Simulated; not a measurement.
## Run report: Si$_{2}$H$_{7}$O (charge −1), molecular dynamics (part 1 of 5)

The run: molecular dynamics of Si$_{2}$H$_{7}$O, charge −1. Method and program: RKS PBE0/def2-SVP.

It belongs to a series of runs on one base structure; here: dynamics from the start. Figures and captions count atoms from 1; the log counts them from 0 in places.

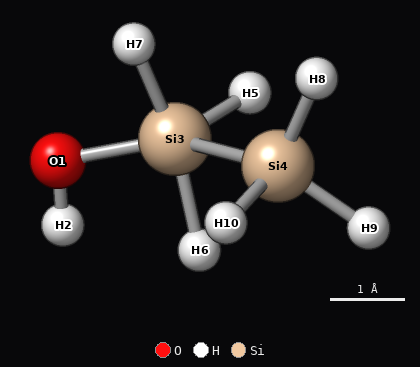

*The structure as given in the input (ball-and-stick view, seen at a tilt; atoms are numbered from 1 in the order of the input).*

## Input file
```yaml
crystal:
  periodic: [false, false, false]
  atoms:
    - { symbol: O, position_ang: [0.10889, 0.324872, -2.416617] }
    - { symbol: H, position_ang: [0.07946, -0.598293, -2.699888] }
    - { symbol: Si, position_ang: [0.48192, 0.219533, -0.716268] }
    - { symbol: Si, position_ang: [-0.546342, -0.05685, 1.477192] }
    - { symbol: H, position_ang: [1.952289, 0.187569, -0.308749] }
    - { symbol: H, position_ang: [0.295162, -1.364177, -0.854812] }
    - { symbol: H, position_ang: [0.251498, 1.755575, -0.637596] }
    - { symbol: H, position_ang: [-0.418994, 1.054648, 2.510315] }
    - { symbol: H, position_ang: [-0.146783, -1.303046, 2.251292] }
    - { symbol: H, position_ang: [-2.057099, -0.219929, 1.395231] }
total_charge: -1
basis:
  gaussian: { orbitals: def2-SVP }
hamiltonian:
  xc: pbe0
md:
  timestep: 1.0
  n_steps: 150
  ensemble: nvt_nose_hoover
  temperature: 300.0
  initial_velocities: maxwell_boltzmann
  seed: 668094
scf:
  lower_state_search: "off"
```

Run on 1 thread of Intel Xeon (Granite Rapids), 32 GiB of memory available, shared host.

Command:
```bash
dft run input.yaml --threads 1 --pin off --max-ram 2048MiB --backend cpu --events-out ev --progress --plain --runs-dir out
```

## Log
```
Engine: dft, x86_64-unknown-linux-gnu
Functional definition: PBE0
  parameter a = 0.25
  parameter kappa = 0.804
  parameter beta = 0.06672455060314922
  exchange = (1 - a)*pbe_x(kappa = kappa, mu = beta*pi^2/3) + a*exact_x
  correlation = pbe_c(beta = beta)
these checks for a lower state are left out or cut short: stability, starts, cluster_reference, orbital_swaps, neighbouring_geometries, increment
872 factors; integrals over basis functions are off by at most 5.5e-4 eV
mean field evaluation 1: about -17900.2746 eV, gradient 1.9e1 eV
mean field evaluation 2: about -17900.0248 eV, gradient 2.4e1 eV
mean field evaluation 4: about -17901.0834 eV, gradient 6.1e-1 eV
mean field evaluation 8: about -17901.0857 eV, gradient 4.3e-3 eV
mean field -17901.08568601 eV, -657.8527651692 hartree, gradient 1.8e-6 eV, S^2 0.000000; 0 other end points of the search recorded, 0 dependent functions left out
the calculation of the forces begins
reference -17901.08571688 eV, -657.8527663037 hartree; 22, 22 occupied and 63, 63 virtual orbitals, 872 factors
md step     0: t =     0.00 fs  T =   300.0 K  F+E_penalty+E_count = -17901.08568601 eV  E_kin = 0.310224 eV  conserved = -17900.77546201 eV  (13 SCF iters)
these checks for a lower state are left out or cut short: stability, starts, cluster_reference, orbital_swaps, neighbouring_geometries, increment
872 factors; integrals over basis functions are off by at most 5.8e-4 eV
mean field evaluation 16: about -17901.0602 eV, gradient 1.8e0 eV
mean field -17901.06952387 eV, -657.8521712215 hartree, gradient 6.3e-7 eV, S^2 0.000000; 0 other end points of the search recorded, 0 dependent functions left out
the calculation of the forces begins
reference -17901.06955491 eV, -657.8521723622 hartree; 22, 22 occupied and 63, 63 virtual orbitals, 872 factors
md step     1: t =     1.00 fs  T =   284.8 K  F+E_penalty+E_count = -17901.06952387 eV  E_kin = 0.294527 eV  conserved = -17900.77499762 eV  (18 SCF iters)
[... from here on the SCF iterations and repeated set-up lines of each step are left out, up to the last step ...]
md step     2: t =     2.00 fs  T =   246.4 K  F+E_penalty+E_count = -17901.02862478 eV  E_kin = 0.254759 eV  conserved = -17900.77386998 eV  (18 SCF iters)
md step     3: t =     3.00 fs  T =   200.5 K  F+E_penalty+E_count = -17900.98028049 eV  E_kin = 0.207380 eV  conserved = -17900.77291564 eV  (18 SCF iters)
md step     4: t =     4.00 fs  T =   161.2 K  F+E_penalty+E_count = -17900.93922546 eV  E_kin = 0.166694 eV  conserved = -17900.77256773 eV  (16 SCF iters)
md step     5: t =     5.00 fs  T =   134.0 K  F+E_penalty+E_count = -17900.91111441 eV  E_kin = 0.138599 eV  conserved = -17900.77258345 eV  (16 SCF iters)
md step     6: t =     6.00 fs  T =   119.3 K  F+E_penalty+E_count = -17900.89586758 eV  E_kin = 0.123314 eV  conserved = -17900.77266215 eV  (16 SCF iters)
md step     7: t =     7.00 fs  T =   115.0 K  F+E_penalty+E_count = -17900.89175748 eV  E_kin = 0.118907 eV  conserved = -17900.77301209 eV  (16 SCF iters)
md step     8: t =     8.00 fs  T =   115.7 K  F+E_penalty+E_count = -17900.89305098 eV  E_kin = 0.119692 eV  conserved = -17900.77358708 eV  (16 SCF iters)
md step     9: t =     9.00 fs  T =   114.0 K  F+E_penalty+E_count = -17900.89128935 eV  E_kin = 0.117873 eV  conserved = -17900.77372550 eV  (16 SCF iters)
md step    10: t =    10.00 fs  T =   108.0 K  F+E_penalty+E_count = -17900.88451749 eV  E_kin = 0.111675 eV  conserved = -17900.77324451 eV  (16 SCF iters)
md step    11: t =    11.00 fs  T =   104.2 K  F+E_penalty+E_count = -17900.87997641 eV  E_kin = 0.107774 eV  conserved = -17900.77270728 eV  (16 SCF iters)
md step    12: t =    12.00 fs  T =   110.2 K  F+E_penalty+E_count = -17900.88595336 eV  E_kin = 0.113959 eV  conserved = -17900.77261789 eV  (16 SCF iters)
md step    13: t =    13.00 fs  T =   127.7 K  F+E_penalty+E_count = -17900.90418735 eV  E_kin = 0.132068 eV  conserved = -17900.77289063 eV  (16 SCF iters)
md step    14: t =    14.00 fs  T =   153.5 K  F+E_penalty+E_count = -17900.93092346 eV  E_kin = 0.158735 eV  conserved = -17900.77315046 eV  (16 SCF iters)
md step    15: t =    15.00 fs  T =   183.5 K  F+E_penalty+E_count = -17900.96198392 eV  E_kin = 0.189733 eV  conserved = -17900.77345895 eV  (17 SCF iters)
md step    16: t =    16.00 fs  T =   212.2 K  F+E_penalty+E_count = -17900.99200613 eV  E_kin = 0.219473 eV  conserved = -17900.77404599 eV  (15 SCF iters)
md step    17: t =    17.00 fs  T =   231.4 K  F+E_penalty+E_count = -17901.01191595 eV  E_kin = 0.239304 eV  conserved = -17900.77448084 eV  (15 SCF iters)
md step    18: t =    18.00 fs  T =   235.0 K  F+E_penalty+E_count = -17901.01507619 eV  E_kin = 0.243026 eV  conserved = -17900.77430512 eV  (15 SCF iters)
md step    19: t =    19.00 fs  T =   225.0 K  F+E_penalty+E_count = -17901.00376103 eV  E_kin = 0.232624 eV  conserved = -17900.77378412 eV  (15 SCF iters)
md step    20: t =    20.00 fs  T =   208.0 K  F+E_penalty+E_count = -17900.98547548 eV  E_kin = 0.215076 eV  conserved = -17900.77342728 eV  (15 SCF iters)
md step    21: t =    21.00 fs  T =   189.0 K  F+E_penalty+E_count = -17900.96543751 eV  E_kin = 0.195482 eV  conserved = -17900.77334609 eV  (15 SCF iters)
md step    22: t =    22.00 fs  T =   169.6 K  F+E_penalty+E_count = -17900.94487029 eV  E_kin = 0.175356 eV  conserved = -17900.77324656 eV  (15 SCF iters)
md step    23: t =    23.00 fs  T =   151.1 K  F+E_penalty+E_count = -17900.92521745 eV  E_kin = 0.156253 eV  conserved = -17900.77301717 eV  (15 SCF iters)
md step    24: t =    24.00 fs  T =   136.3 K  F+E_penalty+E_count = -17900.90959535 eV  E_kin = 0.140941 eV  conserved = -17900.77301005 eV  (17 SCF iters)
md step    25: t =    25.00 fs  T =   125.3 K  F+E_penalty+E_count = -17900.89813058 eV  E_kin = 0.129552 eV  conserved = -17900.77322449 eV  (17 SCF iters)
md step    26: t =    26.00 fs  T =   116.0 K  F+E_penalty+E_count = -17900.88812714 eV  E_kin = 0.119943 eV  conserved = -17900.77311341 eV  (18 SCF iters)
md step    27: t =    27.00 fs  T =   110.2 K  F+E_penalty+E_count = -17900.88141248 eV  E_kin = 0.113981 eV  conserved = -17900.77264198 eV  (18 SCF iters)
md step    28: t =    28.00 fs  T =   114.0 K  F+E_penalty+E_count = -17900.88479156 eV  E_kin = 0.117852 eV  conserved = -17900.77244320 eV  (18 SCF iters)
md step    29: t =    29.00 fs  T =   129.5 K  F+E_penalty+E_count = -17900.90102019 eV  E_kin = 0.133947 eV  conserved = -17900.77291237 eV  (18 SCF iters)
md step    30: t =    30.00 fs  T =   150.5 K  F+E_penalty+E_count = -17900.92305030 eV  E_kin = 0.155620 eV  conserved = -17900.77367331 eV  (17 SCF iters)
md step    31: t =    31.00 fs  T =   166.6 K  F+E_penalty+E_count = -17900.93955523 eV  E_kin = 0.172239 eV  conserved = -17900.77403309 eV  (17 SCF iters)
md step    32: t =    32.00 fs  T =   172.3 K  F+E_penalty+E_count = -17900.94483611 eV  E_kin = 0.178148 eV  conserved = -17900.77392825 eV  (17 SCF iters)
md step    33: t =    33.00 fs  T =   168.2 K  F+E_penalty+E_count = -17900.93991607 eV  E_kin = 0.173891 eV  conserved = -17900.77380789 eV  (18 SCF iters)
md step    34: t =    34.00 fs  T =   156.1 K  F+E_penalty+E_count = -17900.92674622 eV  E_kin = 0.161456 eV  conserved = -17900.77360575 eV  (18 SCF iters)
md step    35: t =    35.00 fs  T =   139.9 K  F+E_penalty+E_count = -17900.90886742 eV  E_kin = 0.144616 eV  conserved = -17900.77306950 eV  (18 SCF iters)
md step    36: t =    36.00 fs  T =   126.8 K  F+E_penalty+E_count = -17900.89442786 eV  E_kin = 0.131132 eV  conserved = -17900.77258251 eV  (18 SCF iters)
md step    37: t =    37.00 fs  T =   123.5 K  F+E_penalty+E_count = -17900.89065623 eV  E_kin = 0.127722 eV  conserved = -17900.77267787 eV  (18 SCF iters)
md step    38: t =    38.00 fs  T =   128.6 K  F+E_penalty+E_count = -17900.89604247 eV  E_kin = 0.132982 eV  conserved = -17900.77328009 eV  (18 SCF iters)
md step    39: t =    39.00 fs  T =   133.9 K  F+E_penalty+E_count = -17900.90146320 eV  E_kin = 0.138459 eV  conserved = -17900.77373651 eV  (18 SCF iters)
md step    40: t =    40.00 fs  T =   133.0 K  F+E_penalty+E_count = -17900.89985572 eV  E_kin = 0.137499 eV  conserved = -17900.77362793 eV  (18 SCF iters)
md step    41: t =    41.00 fs  T =   126.5 K  F+E_penalty+E_count = -17900.89232576 eV  E_kin = 0.130815 eV  conserved = -17900.77332177 eV  (18 SCF iters)
md step    42: t =    42.00 fs  T =   118.5 K  F+E_penalty+E_count = -17900.88332128 eV  E_kin = 0.122533 eV  conserved = -17900.77312522 eV  (18 SCF iters)
md step    43: t =    43.00 fs  T =   112.6 K  F+E_penalty+E_count = -17900.87637011 eV  E_kin = 0.116465 eV  conserved = -17900.77275509 eV  (18 SCF iters)
md step    44: t =    44.00 fs  T =   114.4 K  F+E_penalty+E_count = -17900.87727004 eV  E_kin = 0.118326 eV  conserved = -17900.77231355 eV  (18 SCF iters)
md step    45: t =    45.00 fs  T =   129.6 K  F+E_penalty+E_count = -17900.89243303 eV  E_kin = 0.133987 eV  conserved = -17900.77239072 eV  (18 SCF iters)
md step    46: t =    46.00 fs  T =   156.7 K  F+E_penalty+E_count = -17900.92052765 eV  E_kin = 0.162029 eV  conserved = -17900.77313787 eV  (18 SCF iters)
md step    47: t =    47.00 fs  T =   185.5 K  F+E_penalty+E_count = -17900.95024917 eV  E_kin = 0.191779 eV  conserved = -17900.77395874 eV  (18 SCF iters)
md step    48: t =    48.00 fs  T =   204.4 K  F+E_penalty+E_count = -17900.96909367 eV  E_kin = 0.211378 eV  conserved = -17900.77419009 eV  (18 SCF iters)
md step    49: t =    49.00 fs  T =   209.4 K  F+E_penalty+E_count = -17900.97297868 eV  E_kin = 0.216517 eV  conserved = -17900.77400015 eV  (17 SCF iters)
md step    50: t =    50.00 fs  T =   201.8 K  F+E_penalty+E_count = -17900.96407695 eV  E_kin = 0.208709 eV  conserved = -17900.77397944 eV  (15 SCF iters)
md step    51: t =    51.00 fs  T =   182.5 K  F+E_penalty+E_count = -17900.94302254 eV  E_kin = 0.188735 eV  conserved = -17900.77391815 eV  (15 SCF iters)
md step    52: t =    52.00 fs  T =   153.5 K  F+E_penalty+E_count = -17900.91151638 eV  E_kin = 0.158702 eV  conserved = -17900.77335134 eV  (14 SCF iters)
md step    53: t =    53.00 fs  T =   122.9 K  F+E_penalty+E_count = -17900.87840968 eV  E_kin = 0.127101 eV  conserved = -17900.77260734 eV  (14 SCF iters)
md step    54: t =    54.00 fs  T =   101.1 K  F+E_penalty+E_count = -17900.85493758 eV  E_kin = 0.104501 eV  conserved = -17900.77236875 eV  (14 SCF iters)
md step    55: t =    55.00 fs  T =    91.4 K  F+E_penalty+E_count = -17900.84475177 eV  E_kin = 0.094476 eV  conserved = -17900.77276636 eV  (14 SCF iters)
md step    56: t =    56.00 fs  T =    88.9 K  F+E_penalty+E_count = -17900.84209318 eV  E_kin = 0.091916 eV  conserved = -17900.77320514 eV  (14 SCF iters)
md step    57: t =    57.00 fs  T =    87.9 K  F+E_penalty+E_count = -17900.84049200 eV  E_kin = 0.090892 eV  conserved = -17900.77316870 eV  (14 SCF iters)
md step    58: t =    58.00 fs  T =    88.2 K  F+E_penalty+E_count = -17900.84004422 eV  E_kin = 0.091237 eV  conserved = -17900.77293008 eV  (15 SCF iters)
md step    59: t =    59.00 fs  T =    92.7 K  F+E_penalty+E_count = -17900.84392673 eV  E_kin = 0.095829 eV  conserved = -17900.77280285 eV  (15 SCF iters)
md step    60: t =    60.00 fs  T =   103.3 K  F+E_penalty+E_count = -17900.85407534 eV  E_kin = 0.106806 eV  conserved = -17900.77262205 eV  (15 SCF iters)
md step    61: t =    61.00 fs  T =   122.4 K  F+E_penalty+E_count = -17900.87293954 eV  E_kin = 0.126568 eV  conserved = -17900.77248600 eV  (15 SCF iters)
md step    62: t =    62.00 fs  T =   151.2 K  F+E_penalty+E_count = -17900.90206945 eV  E_kin = 0.156363 eV  conserved = -17900.77276392 eV  (15 SCF iters)
md step    63: t =    63.00 fs  T =   185.4 K  F+E_penalty+E_count = -17900.93689393 eV  E_kin = 0.191689 eV  conserved = -17900.77344000 eV  (15 SCF iters)
md step    64: t =    64.00 fs  T =   215.2 K  F+E_penalty+E_count = -17900.96690709 eV  E_kin = 0.222577 eV  conserved = -17900.77398627 eV  (15 SCF iters)
md step    65: t =    65.00 fs  T =   233.0 K  F+E_penalty+E_count = -17900.98357004 eV  E_kin = 0.240929 eV  conserved = -17900.77390181 eV  (15 SCF iters)
md step    66: t =    66.00 fs  T =   238.9 K  F+E_penalty+E_count = -17900.98757078 eV  E_kin = 0.247078 eV  conserved = -17900.77345668 eV  (15 SCF iters)
md step    67: t =    67.00 fs  T =   238.1 K  F+E_penalty+E_count = -17900.98487331 eV  E_kin = 0.246212 eV  conserved = -17900.77335886 eV  (17 SCF iters)
md step    68: t =    68.00 fs  T =   231.9 K  F+E_penalty+E_count = -17900.97692192 eV  E_kin = 0.239801 eV  conserved = -17900.77353850 eV  (17 SCF iters)
md step    69: t =    69.00 fs  T =   218.4 K  F+E_penalty+E_count = -17900.96128626 eV  E_kin = 0.225876 eV  conserved = -17900.77348774 eV  (17 SCF iters)
md step    70: t =    70.00 fs  T =   198.2 K  F+E_penalty+E_count = -17900.93860472 eV  E_kin = 0.204962 eV  conserved = -17900.77326828 eV  (17 SCF iters)
md step    71: t =    71.00 fs  T =   174.0 K  F+E_penalty+E_count = -17900.91208990 eV  E_kin = 0.179915 eV  conserved = -17900.77319593 eV  (17 SCF iters)
md step    72: t =    72.00 fs  T =   147.1 K  F+E_penalty+E_count = -17900.88310293 eV  E_kin = 0.152158 eV  conserved = -17900.77318516 eV  (18 SCF iters)
md step    73: t =    73.00 fs  T =   118.8 K  F+E_penalty+E_count = -17900.85238394 eV  E_kin = 0.122841 eV  conserved = -17900.77280658 eV  (18 SCF iters)
md step    74: t =    74.00 fs  T =    94.9 K  F+E_penalty+E_count = -17900.82612022 eV  E_kin = 0.098174 eV  conserved = -17900.77204476 eV  (18 SCF iters)
md step    75: t =    75.00 fs  T =    85.8 K  F+E_penalty+E_count = -17900.81564347 eV  E_kin = 0.088767 eV  conserved = -17900.77169334 eV  (18 SCF iters)
md step    76: t =    76.00 fs  T =    96.2 K  F+E_penalty+E_count = -17900.82608410 eV  E_kin = 0.099448 eV  conserved = -17900.77218996 eV  (18 SCF iters)
md step    77: t =    77.00 fs  T =   119.7 K  F+E_penalty+E_count = -17900.85021671 eV  E_kin = 0.123771 eV  conserved = -17900.77288668 eV  (17 SCF iters)
md step    78: t =    78.00 fs  T =   146.6 K  F+E_penalty+E_count = -17900.87723618 eV  E_kin = 0.151548 eV  conserved = -17900.77323807 eV  (18 SCF iters)
md step    79: t =    79.00 fs  T =   170.6 K  F+E_penalty+E_count = -17900.90089421 eV  E_kin = 0.176386 eV  conserved = -17900.77339447 eV  (18 SCF iters)
md step    80: t =    80.00 fs  T =   188.3 K  F+E_penalty+E_count = -17900.91792925 eV  E_kin = 0.194767 eV  conserved = -17900.77357322 eV  (18 SCF iters)
md step    81: t =    81.00 fs  T =   196.9 K  F+E_penalty+E_count = -17900.92516994 eV  E_kin = 0.203648 eV  conserved = -17900.77358033 eV  (18 SCF iters)
md step    82: t =    82.00 fs  T =   196.4 K  F+E_penalty+E_count = -17900.92248422 eV  E_kin = 0.203136 eV  conserved = -17900.77309883 eV  (17 SCF iters)
md step    83: t =    83.00 fs  T =   193.4 K  F+E_penalty+E_count = -17900.91702614 eV  E_kin = 0.200013 eV  conserved = -17900.77244967 eV  (17 SCF iters)
md step    84: t =    84.00 fs  T =   196.3 K  F+E_penalty+E_count = -17900.91821575 eV  E_kin = 0.202983 eV  conserved = -17900.77236254 eV  (17 SCF iters)
md step    85: t =    85.00 fs  T =   206.6 K  F+E_penalty+E_count = -17900.92752842 eV  E_kin = 0.213676 eV  conserved = -17900.77273997 eV  (17 SCF iters)
md step    86: t =    86.00 fs  T =   219.7 K  F+E_penalty+E_count = -17900.93949922 eV  E_kin = 0.227235 eV  conserved = -17900.77301863 eV  (17 SCF iters)
md step    87: t =    87.00 fs  T =   231.1 K  F+E_penalty+E_count = -17900.94950096 eV  E_kin = 0.238992 eV  conserved = -17900.77324157 eV  (17 SCF iters)
md step    88: t =    88.00 fs  T =   236.8 K  F+E_penalty+E_count = -17900.95375143 eV  E_kin = 0.244867 eV  conserved = -17900.77367019 eV  (17 SCF iters)
md step    89: t =    89.00 fs  T =   230.9 K  F+E_penalty+E_count = -17900.94596476 eV  E_kin = 0.238775 eV  conserved = -17900.77402843 eV  (17 SCF iters)
md step    90: t =    90.00 fs  T =   209.5 K  F+E_penalty+E_count = -17900.92152041 eV  E_kin = 0.216673 eV  conserved = -17900.77361960 eV  (17 SCF iters)
md step    91: t =    91.00 fs  T =   179.4 K  F+E_penalty+E_count = -17900.88741641 eV  E_kin = 0.185566 eV  conserved = -17900.77233172 eV  (17 SCF iters)
md step    92: t =    92.00 fs  T =   158.4 K  F+E_penalty+E_count = -17900.86309957 eV  E_kin = 0.163769 eV  conserved = -17900.77130054 eV  (17 SCF iters)
md step    93: t =    93.00 fs  T =   160.4 K  F+E_penalty+E_count = -17900.86396702 eV  E_kin = 0.165825 eV  conserved = -17900.77152195 eV  (17 SCF iters)
md step    94: t =    94.00 fs  T =   183.4 K  F+E_penalty+E_count = -17900.88724164 eV  E_kin = 0.189678 eV  conserved = -17900.77247027 eV  (17 SCF iters)
md step    95: t =    95.00 fs  T =   214.9 K  F+E_penalty+E_count = -17900.91875333 eV  E_kin = 0.222192 eV  conserved = -17900.77323802 eV  (17 SCF iters)
md step    96: t =    96.00 fs  T =   242.8 K  F+E_penalty+E_count = -17900.94599722 eV  E_kin = 0.251069 eV  conserved = -17900.77363695 eV  (17 SCF iters)
md step    97: t =    97.00 fs  T =   259.7 K  F+E_penalty+E_count = -17900.96150493 eV  E_kin = 0.268601 eV  conserved = -17900.77383509 eV  (17 SCF iters)
md step    98: t =    98.00 fs  T =   261.6 K  F+E_penalty+E_count = -17900.96100349 eV  E_kin = 0.270483 eV  conserved = -17900.77374576 eV  (15 SCF iters)
md step    99: t =    99.00 fs  T =   249.0 K  F+E_penalty+E_count = -17900.94512389 eV  E_kin = 0.257449 eV  conserved = -17900.77313210 eV  (15 SCF iters)
md step   100: t =   100.00 fs  T =   229.9 K  F+E_penalty+E_count = -17900.92254709 eV  E_kin = 0.237713 eV  conserved = -17900.77237424 eV  (15 SCF iters)
md step   101: t =   101.00 fs  T =   214.0 K  F+E_penalty+E_count = -17900.90410604 eV  E_kin = 0.221323 eV  conserved = -17900.77224475 eV  (16 SCF iters)
```

The PBE0/def2-SVP dynamics run behind this (10 atoms in its input) took 2.8 min on one thread of Intel Xeon 6975P-C (Granite Rapids). The machine was shared with other jobs. The program was a development build.
